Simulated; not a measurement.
# NaTl: candidate structures, part 4 of 4

Which of 2 starting structures gives the lowest energy for NaTl? Each is relaxed alike.

DFT PBE, scalar-relativistic, plane waves, PAW. The steps go on from the part before.

## 7. Second relaxation (candidate B)

Contents of input.yaml:

```yaml
crystal:
  lattice:
    - [6.7406454718, 0.0, 0.0]
    - [-3.3703227359, 5.8375702165, 0.0]
    - [0.0, 0.0, 5.2784870916]
  atoms:
    - { symbol: Na, position: [0.5, 0.0, 0.0] }
    - { symbol: Na, position: [0.5, 0.5, 0.0] }
    - { symbol: Na, position: [0.0, 0.5, 0.0] }
    - { symbol: Tl, position: [0.0, 0.0, 0.0] }
    - { symbol: Tl, position: [0.3333333333, 0.6666666667, 0.5] }
    - { symbol: Tl, position: [0.6666666667, 0.3333333333, 0.5] }
basis:
  ecutwfc: 420
kpoints:
  mp_grid: { grid: [6, 6, 8] }
hamiltonian:
  xc: pbe
scf:
  occupations: { method: gaussian, width: 0.1 }
output:
  forces: true
  stress: true
  eigenvalues: true
  write_density: true
  write_potential: true
  elf: true
  volumetric_format: npy
relax:
  adjacent_minimum: "off"
  f_tol: 0.01
  max_steps: 80
  cell: { stress_tol: 0.05 }
```

On the command line:

```sh
dft run input.yaml --threads 1 --pin off --max-ram 2560MiB --backend cpu --events-out ev --progress --plain --runs-dir out
```

Log, shortened:

```text
Warning: RAYON_NUM_THREADS=1 ignored (pool sized by the plan → 1); use --threads N
[...]
Pseudopotentials: kind: paw
Pseudopotential: Na, paw, valence charge 9, recommended cutoff 420 eV (normal), Na.paw
Pseudopotential: Tl, paw, valence charge 13, recommended cutoff 420 eV (normal), Tl.paw
Functional definition: PBE
[...]
Crystal: 6 atoms, lattice volume = 207.703 Å³
[...]
    - [6.740645471809617, 0.0, 0.0]
    - [-3.3703227359048085, 5.837570216491671, 0.0]
    - [0.0, 0.0, 5.2784870916]
  atoms:
    - { symbol: Na, position: [0.49999999999999994, 0.0, 0.0] }
    - { symbol: Na, position: [0.4999999999999999, 0.4999999999999999, 0.0] }
    - { symbol: Na, position: [-2.7755575615628914e-17, 0.4999999999999999, 0.0] }
    - { symbol: Tl, position: [0.0, 0.0, 0.0] }
    - { symbol: Tl, position: [0.33333333333333326, 0.6666666666666666, 0.49999999999999994] }
    - { symbol: Tl, position: [0.6666666666666666, 0.33333333333333326, 0.49999999999999994] }
```

Wall time 20 s (1 thread of Intel Xeon 6975P-C (Granite Rapids), shared host); peak memory 0.57 GiB.

Relaxation path:

```csv
step,energy from step 1 (eV/cell),largest force component (eV/Å),pressure (GPa),volume (Å³)
1,0.0000,0.0000,0.01,207.70
2,0.0000,0.0000,0.01,207.70
```

Step 1 is the start. Step 2 repeats the geometry before it on a plane-wave basis chosen anew for that cell, so its energy need not be comparable with the rows above.

|  | before | after | change |
| --- | --- | --- | --- |
| a (Å) | 6.741 | 6.741 | 0.0 % |
| b (Å) | 6.741 | 6.741 | 0.0 % |
| c (Å) | 5.278 | 5.278 | 0.0 % |
| volume (Å³/atom) | 34.62 | 34.62 | 0.0 % |
| shortest distance (Å) | 3.279 | 3.279 | 0.0 % |
| space group (0.01 Å) | P6/mmm | P6/mmm | same |

Forces and stress were held to the start's 24 operations: a distortion of lower symmetry was not tested.

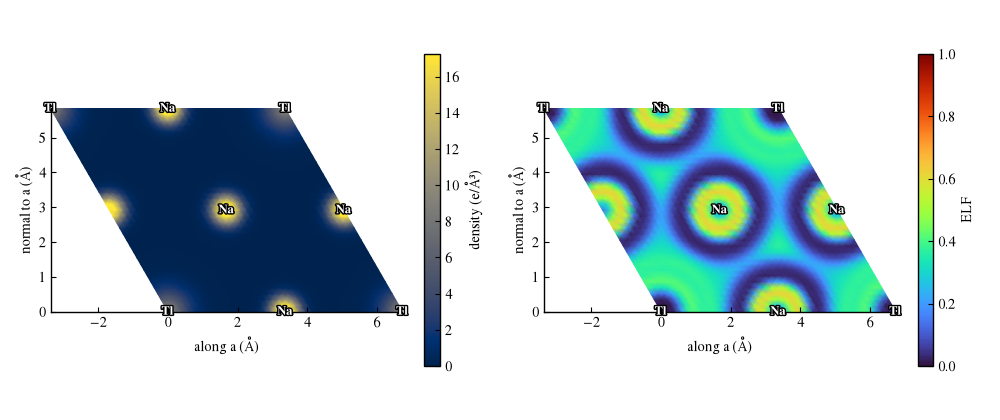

Density (left) and ELF (right) in a lattice plane of the grid's cell (edges 6.74 and 6.74 Å, at 0.000 of the third edge), which holds Na and Tl. Only atoms in the plane are labelled; the density scale stops at 17.25 e/Å³. Both are smooth fields of the valence electrons: close to the nuclei they are not physical.

## 8. Results

The summary covers parts 1 to 4.

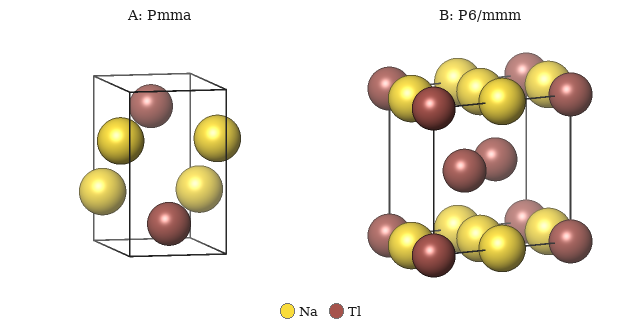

The relaxed structures, one cell each, at one scale.

Formation energies count from the elements, computed with the same settings in runs not shown here.

| candidate | start | space group at the end | atoms | volume (Å³/atom) | energy above the lowest (meV/atom) | gap on the mesh (eV) | formation energy (eV/atom) |
| --- | --- | --- | --- | --- | --- | --- | --- |
| A | AuCd (B19) type (Pmma, No. 51) | Pmma | 4 | 28.70 | 0.0 | 0.00 | -0.117 |
| B | CoSn type (P6/mmm, No. 191) | P6/mmm | 6 | 34.62 | 203.6 | 0.00 | +0.087 |

**Reading.** A (Pmma) is lowest, 204 meV/atom under B. The ranking holds among these candidates alone. With -0.12 eV/atom the lowest lies under the elements, which doesn't yet make it stable against other compounds of them. The runs treat Tl without spin-orbit coupling.
